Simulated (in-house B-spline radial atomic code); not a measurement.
The berkelium ion Bk²⁺ in the configuration [Rn] 5f9. It is put inside a hard spherical wall of varying radius. Theory: scalar-relativistic (spin-free one-electron X2C) PBE, spherical fractional occupations, Fermi nucleus, hard spherical wall, basis-set limit (computed with an in-house B-spline radial code). The runs are spin-unpolarised. Wanted, and plotted below: the outer orbital energies, on a scale that is linear within ±10 eV and logarithmic beyond.

The levels rise as the wall closes in: 5f goes from −17.5 eV at 8.38 bohr to 197.5 eV at 1.3 bohr and passes zero between 3.11 and 2.45 bohr. On compression 5f drops below 6p between 2.13 and 1.72 bohr and 5f drops below 6s between 1.72 and 1.3 bohr; in each crossing pair the level of higher l rises less. The fastest to rise is 6p (by 367.4 eV), the slowest 5f (by 215.0 eV): the wall presses hardest on the most extended orbitals.

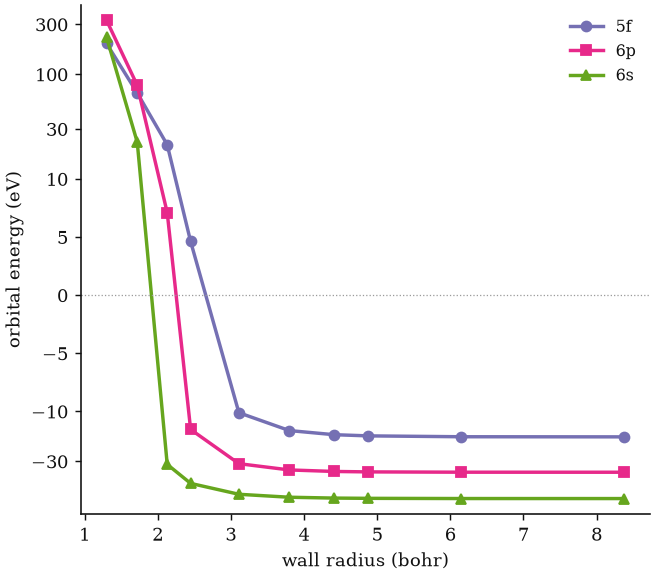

Cost: 10 timed runs behind this took 0.09 to 0.14 s of wall time each (median 0.11 s), on one thread (processor not recorded).
